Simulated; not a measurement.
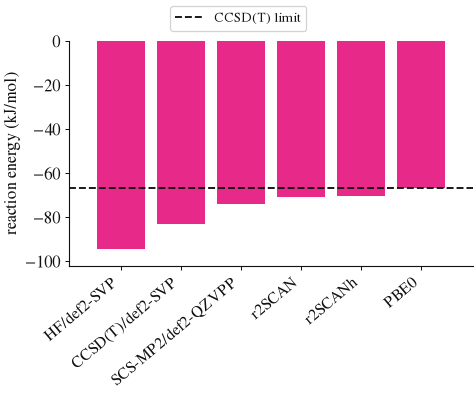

Electronic reaction energy of C₂H₇GaS ([CH3][GaH][CH2]S) + CH₄O (CO) → C₂H₇GaO (C[O][GaH][CH3]) + CH₄S (CS) (SMILES in brackets) at several levels (functionals in def2-TZVPP unless a basis is named), isolated molecules at PBE0-D4 triple-zeta geometries, minima by their frequencies, no zero-point or thermal terms. The line is frozen-core CCSD(T) at the basis limit (MP2 extrapolated from triple and quadruple zeta, plus CCSD(T) less MP2 in a smaller set). The distance of HF/def2-SVP, CCSD(T)/def2-SVP and SCS-MP2/def2-QZVPP to the limit includes basis error.

Which level comes closest to the line (CCSD(T) limit), and which misses most?

Answer. Closest PBE0 (−66.6 kJ/mol), against −66.7 kJ/mol; farthest HF/def2-SVP (−94.5 kJ/mol).

What do zero-point energy and temperature add?

Answer. Zero-point change 0.2 kJ/mol; at 298.15 K and 1 bar the CCSD(T) limit plus thermal terms gives an enthalpy of reaction of −66.4 and a free energy of −69.1 kJ/mol (harmonic PBE0-D4 modes, ideal gas).

Caveats: no scalar relativity up to krypton; outer-core shells are correlated without core-valence functions, which makes the correlated values less sure; one conformer of each flexible molecule.
